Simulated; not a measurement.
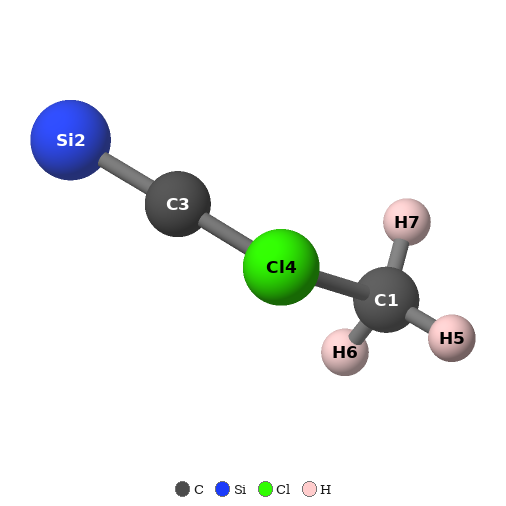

The geometry was computed by an optimisation with PBE-D4/def2-SVP. No frequency run is at hand to confirm it as a minimum.

Give the bond lengths.

```
  bond  length (Å)
C1–Cl4       1.941
 C1–H5       1.105
 C1–H6       1.103
 C1–H7       1.103
Si2–C3       1.677
C3–Cl4       1.663
```

Run time: a run of the calculation behind this (7 atoms in its input) took 35 s of wall time on 2 threads of Intel Xeon Platinum 8259CL. The host was shared, and the program was a development build.
